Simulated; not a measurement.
# BC5: one candidate of a structure search, part 2 of 4

The task: take a trial cell of BC5 to zero force and stress.

DFT PBE, scalar-relativistic, plane waves, PAW. Earlier steps stand in the parts before.

## (4) A loose first relaxation

Contents of input.yaml:

```yaml
crystal:
  lattice:
    - [0.0, 3.26287565, 3.26287565]
    - [3.26287565, 0.0, 3.26287565]
    - [3.26287565, 3.26287565, 0.0]
  atoms:
    - { symbol: B, position: [0.0, 0.0, 0.0] }
    - { symbol: C, position: [0.375, 0.375, 0.875] }
    - { symbol: C, position: [0.375, 0.875, 0.375] }
    - { symbol: C, position: [0.875, 0.375, 0.375] }
    - { symbol: C, position: [0.375, 0.375, 0.375] }
    - { symbol: C, position: [0.75, 0.75, 0.75] }
basis:
  ecutwfc: 420
kpoints:
  mp_grid: { grid: [4, 4, 4] }
hamiltonian:
  xc: pbe
scf:
  occupations: { method: gaussian, width: 0.1 }
  lower_state_search: "off"
output:
  forces: true
  stress: true
  eigenvalues: true
relax:
  adjacent_minimum: "off"
  f_tol: 0.04
  max_steps: 70
  cell: { stress_tol: 0.4 }
```

Started as:

```console
$ dft run input.yaml --threads 1 --pin off --max-ram 2560MiB --backend cpu --events-out ev --progress --plain --runs-dir out
```

Standard output:

```text
Warning: RAYON_NUM_THREADS=1 ignored (pool sized by the plan → 1); use --threads N
Engine: dft, aarch64-unknown-linux-gnu
Pseudopotentials: kind: paw
Pseudopotential: B, paw, valence charge 3, recommended cutoff 420 eV (normal), B.paw
Pseudopotential: C, paw, valence charge 4, recommended cutoff 420 eV (normal), C.paw
Functional definition: PBE
  parameter kappa = 0.804
  parameter beta = 0.06672455060314922
  exchange = pbe_x(kappa = kappa, mu = beta*pi^2/3)
  correlation = pbe_c(beta = beta)
Crystal: 6 atoms, lattice volume = 69.475 Å³
Basis set: ecut = 420 eV, 1363 PW (Γ), exchange–correlation on 64×64×64 points (8 copies of the dense FFT grid, shifted against one another)
Bands: 18, of which v1, the nominal top of the filled ones, is band 12 counted from 1 (11 counted from 0)
Symmetry: 24 space group operations
Space group: F-43m (ITA 216), of the structure as read, at distance tolerance 4.1e-5 Å
k-points: 8 of 64 (time reversal used)
Non-local potential: B, projectors of the file, l = 0: 2, l = 1: 2, l = 2: 1
Non-local potential: C, projectors of the file, l = 0: 2, l = 1: 2, l = 2: 1
PAW form: soft (Blöchl's): semilocal exchange-correlation on the pseudo side does not see the compensation charge
PAW one-centre angular grid: B, 110 points (default); XC on 64 Gauss nodes
PAW one-centre angular grid: C, 110 points (default); XC on 64 Gauss nodes
Initial density: superposition of atomic densities (neutral atoms: chi_scale 0, normalization atom), corrected by the library's trained network
Initial wavefunctions: pseudopotential atomic-orbital guess
Functional: x = pbe(κ = 0.804, μ = 0.2195149727645171), c = pbe(β = 0.06672455060314922)
SCF iter   1: F=—  HF=-1382.025652 eV  |F-HF|=—  |Δ(HF+E_count)|=         —  Δρ=4.02e-3  dr2=1.74e-2  ethr=1.77e-3  ⟨swp⟩=5.0  Hψ=615  notcnv=0
preconditioner: auto → Kerker (q_TF=auto, 2.269 Å⁻¹)  [metal: Δε(μ)=0.016 eV  Ē_g=7.145 eV  σ=0.100 eV  W_gap=0.09  n_scr=14 (ndim 8)  ℏωp=21.4 eV  f_vac=0.000  D(μ)=3.64/eV (n_scr^D=26)]
SCF iter   2: F=—  HF=-1382.021209 eV  |F-HF|=—  |Δ(HF+E_count)|=   4.44e-3  Δρ=2.04e-3  dr2=4.37e-3  ethr=7.58e-5  ⟨swp⟩=1.0  Hψ=208  notcnv=0
SCF iter   3: F=—  HF=-1382.020925 eV  |F-HF|=—  |Δ(HF+E_count)|=   2.83e-4  Δρ=3.04e-4  dr2=5.26e-5  ethr=1.90e-5  ⟨swp⟩=1.9  Hψ=170  notcnv=0
SCF iter   4: F=—  HF=-1382.020953 eV  |F-HF|=—  |Δ(HF+E_count)|=   2.73e-5  Δρ=4.69e-5  dr2=1.60e-6  ethr=2.29e-7  ⟨swp⟩=2.4  Hψ=219  notcnv=0
SCF iter   5: F=—  HF=-1382.020953 eV  |F-HF|=—  |Δ(HF+E_count)|=   1.81e-7  Δρ=1.68e-5  dr2=1.76e-7  ethr=6.96e-9  ⟨swp⟩=2.4  Hψ=187  notcnv=0
SCF iter   6: F=-1382.020953 eV  HF=-1382.020953 eV  |F-HF|=5.48e-9  |Δ(HF+E_count)|=   5.87e-8  Δρ=3.29e-6  dr2=1.07e-8  ethr=4.35e-10  ⟨swp⟩=4.6  Hψ=440  notcnv=0
SCF 1 converged in 6 iterations: F = -1382.020953 eV  dr2 = 1.07e-8
relax step   1: F+E_penalty+E_count = -1382.02095294 eV  Δ(F+E_penalty+E_count) = +0.000e0 eV  max|allowed force component| = 8.922e-2 eV/Å  Δτ_max = 0.0000 Å  P = -26.980 GPa  Ω = 69.475 Å³  (6 SCF iters, dr2 threshold 1.00e-7 eV, accepted)
Crystal: 6 atoms, lattice volume = 59.802 Å³
Basis set: ecut = 420 eV, 1211 PW (Γ), exchange–correlation on 64×64×64 points (8 copies of the dense FFT grid, shifted against one another)
Initial density: handed on by an earlier stage of this run
Initial wavefunctions: those handed on with the density
iter 1 solved again at ethr=2.58e-5 eV; its pass at ethr=3.10e-3 eV (dr2=5.93e-3 eV) is discarded
SCF iter   1: F=—  HF=-1383.597039 eV  |F-HF|=—  |Δ(HF+E_count)|=         —  Δρ=3.12e-3  dr2=6.25e-3  ethr=2.58e-5  ⟨swp⟩=1.0  Hψ=957  notcnv=0
preconditioner: auto → none  [insulator: Δε(μ)=0.252 eV  Ē_g=7.867 eV  σ=0.100 eV  W_gap=0.59  n_scr=14 (ndim 8)  ℏωp=23.0 eV  f_vac=0.000  D(μ)=3.68/eV (n_scr^D=26)  ε∞_Penn≈9.6]
SCF iter   2: F=—  HF=-1383.596998 eV  |F-HF|=—  |Δ(HF+E_count)|=   4.18e-5  Δρ=1.19e-3  dr2=6.13e-4  ethr=2.58e-5  ⟨swp⟩=2.2  Hψ=205  notcnv=0
SCF iter   3: F=—  HF=-1383.597272 eV  |F-HF|=—  |Δ(HF+E_count)|=   2.74e-4  Δρ=4.98e-4  dr2=1.26e-4  ethr=2.67e-6  ⟨swp⟩=2.6  Hψ=230  notcnv=0
SCF iter   4: F=—  HF=-1383.597309 eV  |F-HF|=—  |Δ(HF+E_count)|=   3.71e-5  Δρ=1.16e-4  dr2=4.84e-6  ethr=5.49e-7  ⟨swp⟩=2.4  Hψ=230  notcnv=0
iter 5 did not close the SCF: its close was put off for the readings that it lacked (scf_convergence_deferred on its scf_iter line)
SCF iter   5: F=-1383.597312 eV  HF=-1383.597312 eV  |F-HF|=1.63e-7  |Δ(HF+E_count)|=   3.15e-6  Δρ=3.06e-5  dr2=4.75e-7  ethr=2.10e-8  ⟨swp⟩=2.6  Hψ=240  notcnv=0
SCF iter   6: F=-1383.597312 eV  HF=-1383.597312 eV  |F-HF|=1.91e-9  |Δ(HF+E_count)|=   4.57e-8  Δρ=2.78e-6  dr2=2.29e-9  ethr=2.06e-9  ⟨swp⟩=2.2  Hψ=520  notcnv=0
SCF 2 converged in 6 iterations: F = -1383.597312 eV  dr2 = 2.29e-9
relax step   2: F+E_penalty+E_count = -1383.59731188 eV  Δ(F+E_penalty+E_count) = -1.576e0 eV  max|allowed force component| = 5.328e-2 eV/Å  Δτ_max = 0.0058 Å  P = -24.006 GPa  Ω = 59.802 Å³  energy of the carried Pulay correction = +2.055e-2 eV  (6 SCF iters, dr2 threshold 6.00e-7 eV, accepted)
Crystal: 6 atoms, lattice volume = 51.068 Å³
Basis set: ecut = 420 eV, 965 PW (Γ), exchange–correlation on 64×64×64 points (8 copies of the dense FFT grid, shifted against one another)
iter 1 solved again at ethr=2.89e-5 eV; its pass at ethr=3.10e-3 eV (dr2=6.66e-3 eV) is discarded
SCF iter   1: F=—  HF=-1384.730463 eV  |F-HF|=—  |Δ(HF+E_count)|=         —  Δρ=4.33e-3  dr2=6.90e-3  ethr=2.89e-5  ⟨swp⟩=1.0  Hψ=979  notcnv=0
preconditioner: auto → Kerker (q_TF=auto, 2.389 Å⁻¹)  [metal: Δε(μ)=0.049 eV  Ē_g=8.702 eV  σ=0.100 eV  W_gap=0.25  n_scr=14 (ndim 8)  ℏωp=24.9 eV  f_vac=0.000  D(μ)=3.13/eV (n_scr^D=26)]
SCF iter   2: F=—  HF=-1384.730688 eV  |F-HF|=—  |Δ(HF+E_count)|=   2.26e-4  Δρ=2.48e-3  dr2=2.24e-3  ethr=2.89e-5  ⟨swp⟩=1.0  Hψ=144  notcnv=0
SCF iter   3: F=—  HF=-1384.730599 eV  |F-HF|=—  |Δ(HF+E_count)|=   8.93e-5  Δρ=3.04e-4  dr2=2.96e-5  ethr=9.73e-6  ⟨swp⟩=2.5  Hψ=240  notcnv=0
SCF iter   4: F=—  HF=-1384.730613 eV  |F-HF|=—  |Δ(HF+E_count)|=   1.41e-5  Δρ=2.38e-5  dr2=1.23e-7  ethr=1.29e-7  ⟨swp⟩=2.2  Hψ=244  notcnv=0
iter 5 did not close the SCF: its close was put off for the readings that it lacked (scf_convergence_deferred on its scf_iter line)
SCF iter   5: F=-1384.730613 eV  HF=-1384.730613 eV  |F-HF|=3.06e-9  |Δ(HF+E_count)|=   6.48e-8  Δρ=4.94e-6  dr2=6.61e-9  ethr=5.33e-10  ⟨swp⟩=2.1  Hψ=239  notcnv=0
SCF iter   6: F=-1384.730613 eV  HF=-1384.730613 eV  |F-HF|=1.09e-11  |Δ(HF+E_count)|=   3.56e-9  Δρ=7.32e-7  dr2=1.92e-10  ethr=2.87e-11  ⟨swp⟩=1.1  Hψ=445  notcnv=0
SCF 3 converged in 6 iterations: F = -1384.730613 eV  dr2 = 1.92e-10
relax step   3: F+E_penalty+E_count = -1384.73061331 eV  Δ(F+E_penalty+E_count) = -1.133e0 eV  max|allowed force component| = 7.015e-3 eV/Å  Δτ_max = 0.0037 Å  P = -15.180 GPa  Ω = 51.068 Å³  energy of the carried Pulay correction = +4.194e-2 eV  (6 SCF iters, dr2 threshold 6.00e-7 eV, accepted)
[... from here on, the SCF cycles and remarks between the steps are left out ...]
relax step   4: F+E_penalty+E_count = -1385.11654991 eV  Δ(F+E_penalty+E_count) = -3.859e-1 eV  max|allowed force component| = 1.593e-2 eV/Å  Δτ_max = 0.0064 Å  P = +1.137 GPa  Ω = 43.231 Å³  energy of the carried Pulay correction = +6.397e-2 eV  (6 SCF iters, dr2 threshold 6.00e-7 eV, accepted)
relax step   5: F+E_penalty+E_count = -1385.11791494 eV  Δ(F+E_penalty+E_count) = -1.365e-3 eV  max|allowed force component| = 6.054e-2 eV/Å  Δτ_max = 0.0035 Å  P = +0.227 GPa  Ω = 43.688 Å³  energy of the carried Pulay correction = +6.260e-2 eV  (6 SCF iters, dr2 threshold 6.00e-7 eV, accepted)
relax step   6: F+E_penalty+E_count = -1385.16114405 eV  Δ(F+E_penalty+E_count) = -4.323e-2 eV  max|allowed force component| = 5.352e-1 eV/Å  Δτ_max = 0.0429 Å  P = -4.294 GPa  Ω = 46.090 Å³  energy of the carried Pulay correction = +5.559e-2 eV  (6 SCF iters, dr2 threshold 2.29e-7 eV, accepted)
relax step   7: F+E_penalty+E_count = -1385.87560528 eV  Δ(F+E_penalty+E_count) = -7.145e-1 eV  max|allowed force component| = 1.480e0 eV/Å  Δτ_max = 0.1708 Å  P = -14.347 GPa  Ω = 54.291 Å³  energy of the carried Pulay correction = +3.370e-2 eV  (7 SCF iters, dr2 threshold 6.00e-7 eV, accepted)
relax step   8: F+E_penalty+E_count = -1386.80541207 eV  Δ(F+E_penalty+E_count) = -9.298e-1 eV  max|allowed force component| = 6.671e-1 eV/Å  Δτ_max = 0.1950 Å  P = -1.286 GPa  Ω = 57.080 Å³  energy of the carried Pulay correction = +2.690e-2 eV  (8 SCF iters, dr2 threshold 6.00e-7 eV, accepted)
relax step   9: F+E_penalty+E_count = -1386.80705480 eV  Δ(F+E_penalty+E_count) = -1.643e-3 eV  max|allowed force component| = 6.760e-1 eV/Å  Δτ_max = 0.1122 Å  P = +1.833 GPa  Ω = 48.603 Å³  energy of the carried Pulay correction = +4.856e-2 eV  (6 SCF iters, dr2 threshold 6.00e-7 eV, rejected (line search))
relax step  10: F+E_penalty+E_count = -1386.94334384 eV  Δ(F+E_penalty+E_count) = -1.379e-1 eV  max|allowed force component| = 9.239e-2 eV/Å  Δτ_max = 0.0469 Å  P = +0.357 GPa  Ω = 52.728 Å³  energy of the carried Pulay correction = +3.764e-2 eV  (8 SCF iters, accepted)
relax step  11: F+E_penalty+E_count = -1386.94434340 eV  Δ(F+E_penalty+E_count) = -9.996e-4 eV  max|allowed force component| = 2.518e-2 eV/Å  Δτ_max = 0.0048 Å  P = -0.361 GPa  Ω = 52.730 Å³  energy of the carried Pulay correction = +3.763e-2 eV  (6 SCF iters, dr2 threshold 5.33e-7 eV, accepted)
relax step  12: F+E_penalty+E_count = -1386.92991886 eV  Δ(F+E_penalty+E_count) = +1.442e-2 eV  max|allowed force component| = 2.624e-2 eV/Å  Δτ_max = 0.0000 Å  P = -0.779 GPa  Ω = 52.730 Å³  stress off target by 7.79e-1 GPa  SCF on the basis re-selected at this cell (its energy is not comparable with the rows above)  (6 SCF iters)
relax step  13: F+E_penalty+E_count = -1386.93205647 eV  Δ(F+E_penalty+E_count) = -2.138e-3 eV  max|allowed force component| = 2.463e-3 eV/Å  Δτ_max = 0.0015 Å  P = -0.041 GPa  Ω = 52.312 Å³  energy of the carried Pulay correction = +1.199e-3 eV  (6 SCF iters, dr2 threshold 6.00e-7 eV, accepted)
iter 1 solved again at ethr=6.05e-8 eV; its pass at ethr=3.10e-3 eV (dr2=1.39e-5 eV) is discarded
SCF iter   1: F=—  HF=-1386.930766 eV  |F-HF|=—  |Δ(HF+E_count)|=         —  Δρ=4.53e-5  dr2=1.65e-7  ethr=6.05e-8  ⟨swp⟩=3.4  Hψ=1069  notcnv=0
preconditioner: auto → Kerker (q_TF=auto, 2.379 Å⁻¹)  [metal: Δε(μ)=0.036 eV  Ē_g=9.099 eV  σ=0.100 eV  W_gap=0.20  n_scr=14 (ndim 8)  ℏωp=24.6 eV  f_vac=0.000  D(μ)=4.85/eV (n_scr^D=58)]
SCF iter   2: F=—  HF=-1386.930763 eV  |F-HF|=—  |Δ(HF+E_count)|=   2.78e-6  Δρ=2.43e-5  dr2=4.27e-8  ethr=7.16e-10  ⟨swp⟩=2.2  Hψ=234  notcnv=0
iter 3 did not close the SCF: its close was put off for the readings that it lacked (scf_convergence_deferred on its scf_iter line)
SCF iter   3: F=-1386.930763 eV  HF=-1386.930763 eV  |F-HF|=2.96e-10  |Δ(HF+E_count)|=   1.47e-7  Δρ=1.22e-6  dr2=2.04e-10  ethr=1.86e-10  ⟨swp⟩=2.1  Hψ=233  notcnv=0
iter 4 did not close the SCF: its close was put off for the readings that it lacked (scf_convergence_deferred on its scf_iter line)
SCF iter   4: F=-1386.930763 eV  HF=-1386.930763 eV  |F-HF|=1.36e-12  |Δ(HF+E_count)|=  3.45e-10  Δρ=2.22e-7  dr2=1.57e-11  ethr=1.00e-12  ⟨swp⟩=2.8  Hψ=245  notcnv=0
iter 5 did not close the SCF: its close was put off for the readings that it lacked (scf_convergence_deferred on its scf_iter line)
SCF iter   5: F=-1386.930763 eV  HF=-1386.930763 eV  |F-HF|=9.09e-13  |Δ(HF+E_count)|=  5.00e-12  Δρ=5.74e-8  dr2=1.89e-12  ethr=1.00e-12  ⟨swp⟩=1.0  Hψ=144  notcnv=0
iter 6 did not close the SCF: its close was put off for the readings that it lacked (scf_convergence_deferred on its scf_iter line)
SCF iter   6: F=-1386.930763 eV  HF=-1386.930763 eV  |F-HF|=6.82e-13  |Δ(HF+E_count)|=  2.27e-13  Δρ=1.40e-8  dr2=1.56e-13  ethr=1.00e-12  ⟨swp⟩=1.0  Hψ=144  notcnv=0
SCF iter   7: F=-1386.930763 eV  HF=-1386.930763 eV  |F-HF|=2.27e-13  |Δ(HF+E_count)|=  2.27e-13  Δρ=4.18e-9  dr2=1.31e-14  ethr=1.00e-12  ⟨swp⟩=1.0  Hψ=320  notcnv=0
SCF 14 converged in 7 iterations: F = -1386.930763 eV  dr2 = 1.31e-14
relax step  14: F+E_penalty+E_count = -1386.93076314 eV  Δ(F+E_penalty+E_count) = +1.293e-3 eV  max|allowed force component| = 2.635e-3 eV/Å  Δτ_max = 0.0000 Å  P = -0.083 GPa  Ω = 52.312 Å³  stress off target by 8.31e-2 GPa  SCF on the basis re-selected at this cell (its energy is not comparable with the rows above)  (7 SCF iters)
basis re-selected at this cell: Δ(F+E_penalty+E_count) = +1.293e-3 eV, ΔP = -0.042 GPa vs the last step (what re-selecting the basis moved, of the pressure what is left beyond the Pulay correction that the steps carried, after the strain that the cell walked since its last selection, with what the two solves' SCF thresholds leave and, on support functions, any second-order correction that the steps lacked; it is no measure of the basis error at this ecutwfc). This SCF's stress stands 8.31e-2 GPa from its target on what of the cell is left free (relax.cell.stress_tol is 4.00e-1 GPa) and its largest allowed force component is 2.63e-3 eV/Å (relax.f_tol is 4.00e-2 eV/Å): within both
SCF converged after 7 iterations
Free energy (F): -1386.930763 eV
Harris-Foulkes:  -1386.930763 eV  (|F-HF|=2.27e-13)
Internal energy: -1386.906510 eV  (E = F + TS)
E sigma→0 (E₀):  -1386.918636 eV
Entropy (-TS):   -0.024254 eV (-4.042 meV/atom)
Fermi energy:    6.975309 eV
--- Per-component energies (eV) ---
  E_band       = 11.265694
  E_kinetic    = 442.897740
  E_local      = -494.331996  (includes V_loc(G=0)·N_el)
  E_nonlocal   = 156.907967
  E_hartree    = 126.046816
  E_xc         = -259.982967
  E_vxc        = -319.431938  (∫ρ·V_xc dr)
  E_paw        = -567.422890  (= ΣΔE_a)
  E_vpaw       = -26.869728  (= ΣTr[D̂ρ^β])
  E_aug_tail   = 0.000019  (compensation charges beyond the density's cutoff)
  E_ewald      = -791.021199
  E_smearing   = -0.024254  (= −TS)
  E_closure    = 0.000000  (closes the sum)
  Σ components = -1386.930763   (vs F -1386.930763, Δ=0.00e0)
--- Forces (eV/Å), atoms counted from 1 ---
  atom   1  B      0.00000000    -0.00000000    -0.00000000
  atom   2  C     -0.00263467    -0.00263467     0.00263467
  atom   3  C     -0.00263467     0.00263467    -0.00263467
  atom   4  C      0.00263467    -0.00263467    -0.00263467
  atom   5  C      0.00263467     0.00263467     0.00263467
  atom   6  C     -0.00000000     0.00000000     0.00000000
  max |Σ_I F_I| component: 1.15e-15 eV/Å
--- Stress (GPa, compression-positive) ---
       -0.083127       0.000000       0.000000
        0.000000      -0.083127       0.000000
       -0.000000       0.000000      -0.083127
  P = ⅓ Tr σ = -0.0831 GPa (-0.831 kbar)
--- Band table (eV; the first three rows and the last of 8) ---
  k-point 0: bands = ["-13.2918", "-3.8166", "-1.4375", "-1.4375", "-1.4375", "1.6519", "3.5667", "3.5667", "3.5667", "5.1232", "5.1232", "6.5669", "7.1403", "7.1403", "7.1403", "11.2260", "11.2260", "11.2260"]
  k-point 1: bands = ["-13.1411", "-4.6774", "-1.6031", "-1.6031", "-1.3061", "1.4963", "3.4839", "3.4839", "4.5452", "5.0067", "5.0067", "6.2050", "8.2812", "8.4799", "8.4799", "10.9808", "11.1389", "11.1389"]
  k-point 2: bands = ["-12.9774", "-5.3179", "-1.7502", "-1.7374", "-1.7374", "2.8672", "2.8901", "2.8901", "4.2532", "5.8235", "6.7558", "6.7558", "7.8110", "7.8110", "8.8513", "11.6296", "11.6296", "11.8389"]
  k-point 7: bands = ["-12.8762", "-4.9349", "-3.3921", "-3.0549", "0.9535", "1.7209", "2.0031", "3.1316", "5.7899", "6.9687", "7.0044", "7.2698", "8.1178", "8.5961", "9.0394", "10.0227", "11.4877", "11.7526"]
--- Relaxed structure (12 steps of the walk, 11 accepted, 2 SCFs on fresh bases) ---
  F+E_penalty+E_count = -1386.93076314 eV   max|allowed force component| = 2.635e-3 eV/Å   (the final SCF, on the basis selected at the relaxed cell)
  cell:  # Å, volume = 52.3115 Å³
    - [9.948655409106149e-34, 2.9684004828311865, 2.9684004828311865]
    - [2.9684004828311865, -2.287077592658618e-34, 2.9684004828311865]
    - [2.9684004828311865, 2.9684004828311865, 8.439797719371539e-33]
  atoms:
    - { symbol: B, position: [-1.4648197141807274e-18, 4.416611425554373e-18, -3.738197758306237e-19] }
    - { symbol: C, position: [0.406483465755716, 0.406483465755716, 0.780549602732852] }
    - { symbol: C, position: [0.40648346575571587, 0.780549602732852, 0.40648346575571603] }
    - { symbol: C, position: [0.780549602732852, 0.40648346575571587, 0.40648346575571603] }
    - { symbol: C, position: [0.40648346575571603, 0.4064834657557159, 0.40648346575571587] }
    - { symbol: C, position: [0.75, 0.75, 0.75] }
```

Wall time 14 s (1 thread of Arm Neoverse V2, shared host); peak memory 0.3 GiB.

Step by step:

```csv
step,energy from step 1 (eV/cell),largest force component (eV/Å),pressure (GPa),volume (Å³)
1,0.0000,0.0892,-26.98,69.48
2,-1.5764,0.0533,-24.01,59.80
3,-2.7097,0.0070,-15.18,51.07
4,-3.0956,0.0159,1.14,43.23
5,-3.0970,0.0605,0.23,43.69
6,-3.1402,0.5352,-4.29,46.09
7,-3.8547,1.4801,-14.35,54.29
8,-4.7845,0.6671,-1.29,57.08
9,-4.7861,0.6760,1.83,48.60
10,-4.9224,0.0924,0.36,52.73
11,-4.9234,0.0252,-0.36,52.73
12,-4.9090,0.0262,-0.78,52.73
13,-4.9111,0.0025,-0.04,52.31
14,-4.9098,0.0026,-0.08,52.31
```

Step 1 is the start. Steps 12, 14 each repeat the geometry before them on a plane-wave basis chosen anew, so the energy can jump there without any move. Step 9 was tried and not accepted. The walk judges its steps with a correction for the finite basis (Pulay term) that this column leaves out, so accepted steps can climb here and lower ones be refused.

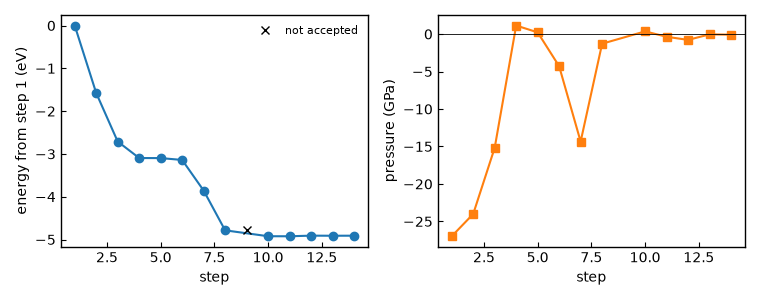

Energy and pressure along the relaxation.

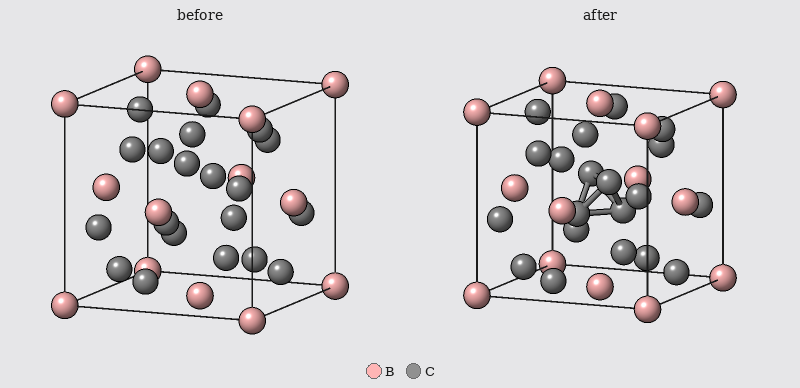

The structure before (left) and after (right) the relaxation, drawn at the same scale.

Lengths and angles in the start's conventional setting:

|  | before | after | change |
| --- | --- | --- | --- |
| a (Å) | 6.526 | 5.937 | -9.0 % |
| b (Å) | 6.526 | 5.937 | -9.0 % |
| c (Å) | 6.526 | 5.937 | -9.0 % |
| volume (Å³/atom) | 11.58 | 8.72 | -24.7 % |
| shortest distance (Å) | 2.307 | 1.570 | -31.9 % |
| space group (0.01 Å) | F-43m | F-43m | same |

The run keeps the 24 symmetry operations of the start, so it could not have lowered the symmetry.

(Part 2 of 4 ends here.)
